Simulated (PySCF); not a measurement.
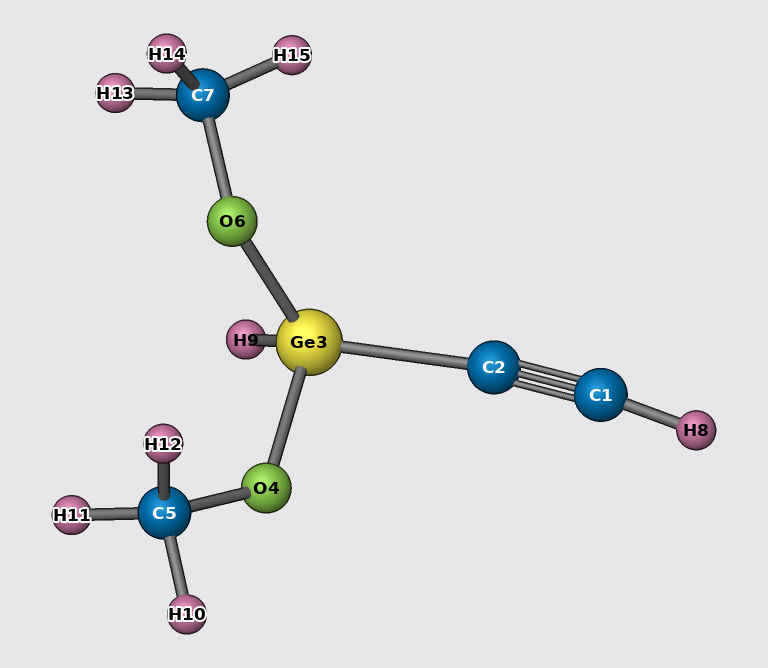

The questions are on isotropic NMR shieldings of the O atoms. Geometry: a frame of a GFN2-xTB molecular-dynamics simulation, not a minimum. Method: GIAO PBE0/pcSseg-1 NMR shielding, non-relativistic, gas phase (PySCF 2.14.0).

Give the isotropic NMR shieldings of the O atoms atom by atom.

| atom | σ (ppm) |
| --- | --- |
| O4 | 280.8 |
| O6 | 294.6 |

The PBE0/pcSseg-1 NMR shielding run behind this (15 atoms in its input) took 66 s of wall time on one thread (processor not recorded).
